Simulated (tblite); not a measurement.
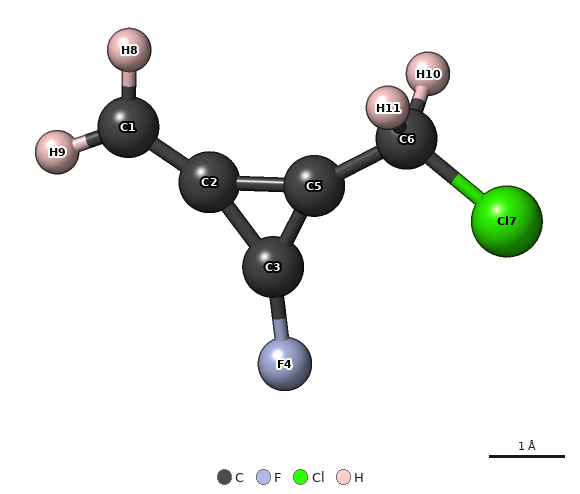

This is the input geometry for a relaxation of C5H4ClF. A ball-and-stick model, seen at a tilt.

Level of theory: GFN2-xTB geometry optimisation, gas phase (tblite).

```xyz
11

C     2.1480   -0.3314    0.4035
C     1.0435    0.2431   -0.0430
C     0.1886    1.2031   -0.6828
F     0.0651    2.3738   -1.3889
C    -0.4157    0.1613   -0.1199
C    -1.7169   -0.5333    0.1572
Cl   -3.0797    0.3559   -0.4954
H     2.1028   -1.2736    0.9643
H     3.1492    0.0649    0.2669
H    -1.7145   -1.5472   -0.3255
H    -1.7650   -0.7139    1.2377
```

**What does the optimiser find from here?**

The atom that moves furthest after the best rigid fit is F4 (0.13 Å). Largest moves by element: F 0.13 Å, H 0.12 Å, C 0.07 Å, Cl 0.05 Å. Among the contacts that change: C3–F4 1.373 → 1.314 Å, C6–Cl7 1.753 → 1.795 Å, C5–C6 1.501 → 1.460 Å, C6–H10 1.123 → 1.093 Å. Among the angles between lasting bonds that change: Cl7–C6–H11 114.6° → 107.4°, C1–C2–C5 145.7° → 152.0°, C1–C2–C3 159.7° → 154.2°. After 35 geometry steps the energy has fallen by 0.196 eV.

The structure at the end:

```xyz
11

C     2.1510   -0.3303    0.4056
C     1.0198    0.1826   -0.0093
C     0.2134    1.1717   -0.6696
F     0.1650    2.3042   -1.3336
C    -0.4536    0.1580   -0.1445
C    -1.6995   -0.5464    0.1440
Cl   -3.1221    0.3602   -0.4694
H     2.1792   -1.2558    0.9524
H     3.0894    0.1583    0.2127
H    -1.7066   -1.5282   -0.3356
H    -1.8305   -0.6715    1.2214
```

After the run, drawn alike:

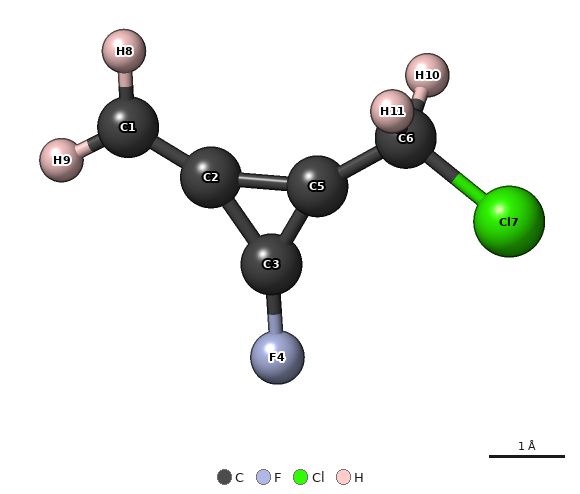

Run time: the GFN2-xTB geometry optimisation behind this (11 atoms in its input) took 0.17 s (wall time) on one thread of Arm Neoverse V1, with a peak memory of 0.18 GiB. The host was shared, so the time is rough.
